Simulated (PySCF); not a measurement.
# C2H7NSSi2: the cost of one run

The runs use PySCF 2.14.0, with density-fitted response routines of our own; the level of theory stands in each step. All values are computed, except where a source is named. Atoms are numbered from 0 throughout.

## 1. The starting structure

13 atoms, charge 0, multiplicity 1; geometry from: GFN2-xTB. The atoms were then displaced at random by about 0.01 Å, so the start is not that level's minimum.

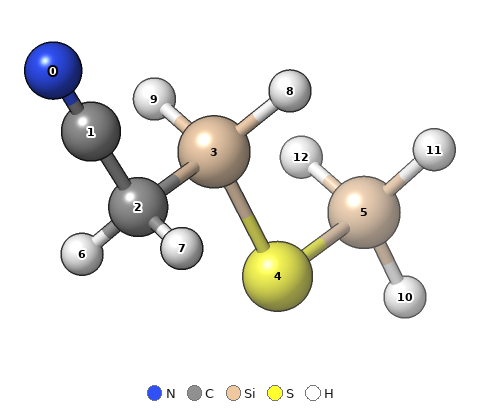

As it starts; nitrogen blue, carbon grey, silicon light orange, sulfur yellow, hydrogen white, atoms numbered.

## 2. Geometry optimisation at PBE0-D3(BJ)/def2-SVP

The job: settings as JSON, then the geometry in Å.

```
{"job": {"xc": "PBE0", "basis": "def2-SVP", "d3": "d3bj", "grid": 1, "shake": 0.01, "kind": "geom"}, "charge": 0, "multiplicity": 1}
N      3.820020     0.515990     1.444550
C      2.966740    -0.076100     0.939300
C      1.895240    -0.804810     0.314240
Si     0.384200     0.286680     0.215960
S     -1.100300    -0.989350    -0.736700
Si    -2.848750     0.267790    -0.832670
H      1.725500    -1.705580     0.905870
H      2.247550    -1.106570    -0.679830
H      0.588420     1.465850    -0.590390
H     -0.116960     0.649590     1.562240
H     -3.821420    -0.609270    -1.464030
H     -2.500290     1.442550    -1.610280
H     -3.234130     0.646340     0.521410
```

Run with:

```sh
OMP_NUM_THREADS=1 python probes_run.py task.json out
```

The driver reads the jobs from task.json and runs them one after another.

**Question.** How long does this first job take on 1 thread of Arm Neoverse V1, shared host, and how much memory does it need?

About 42 s, with a peak of 0.5 GiB.
